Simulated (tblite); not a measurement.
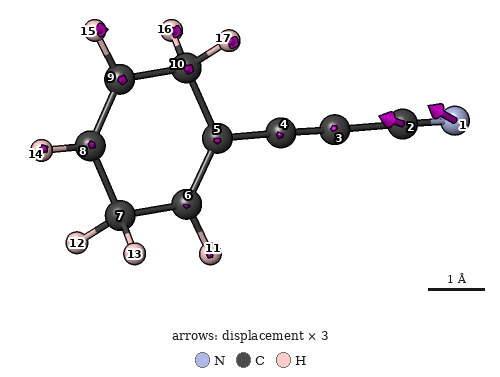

A relaxation of C9H7N. The starting structure is drawn; purple arrows show the displacements, 3 times their true length. The two geometries are superimposed by the best rigid fit.

The picture is a ball-and-stick view, seen from a free direction.

The calculation used GFN2-xTB geometry optimisation, gas phase in tblite. 

**What happened in the run?**

The largest move after the best rigid fit is that of N1, 0.24 Å. Largest moves by element: N 0.24 Å, C 0.20 Å, H 0.11 Å. Near-neighbour distances that change, for instance: C2–C3 1.525 → 1.358 Å, N1–C2 1.175 → 1.151 Å, C4–C5 1.425 → 1.405 Å, C8–C9 1.340 → 1.321 Å. Among the angles between lasting bonds that change: C4–C5–C10 118.2° → 115.8°, C10–C9–H15 117.5° → 115.3°. Over 44 geometry steps the energy falls by 0.588 eV. Cost: 0.5 s on 1 thread of Arm Neoverse N1, on a shared host.
